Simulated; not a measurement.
# Rb on the Ir(100) surface

Rb atoms on one face of an Ir(100) slab of four planes, one for every four atoms of the outermost plane. The atoms were relaxed with PBEsol. Deeper planes are drawn paler.

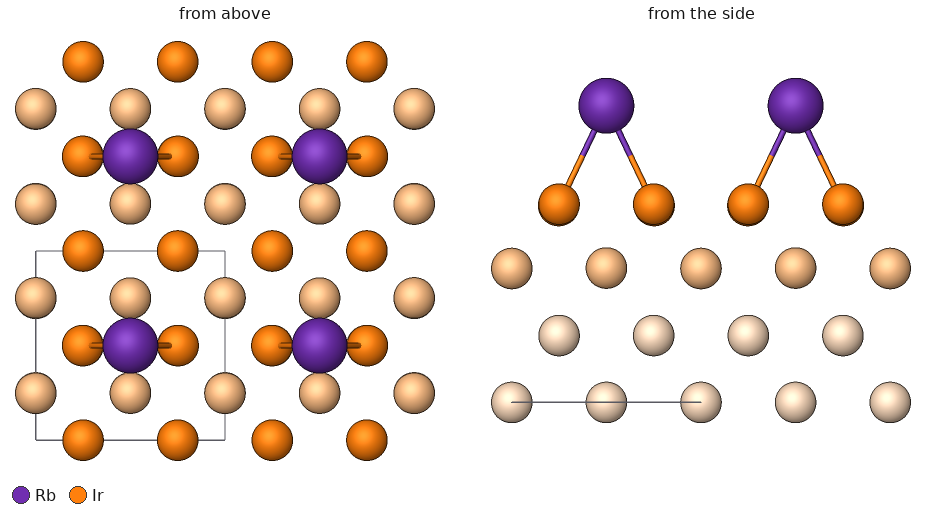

Each Rb sits on a bridge between two atoms, 2.85 Å above the outermost plane of Ir, with Rb–Ir distances of 3.18 Å. Whether another site would be lower in energy isn't told by this run.

The run (relaxation of atoms and DOS, PBEsol, RbIr16, 17 atoms, k-mesh 6×6×1, cutoff 420 eV) took 6.5 min on 4 threads of Intel Xeon Platinum 8223CL at 3.00GHz (Skylake/Cascade Lake), shared host.
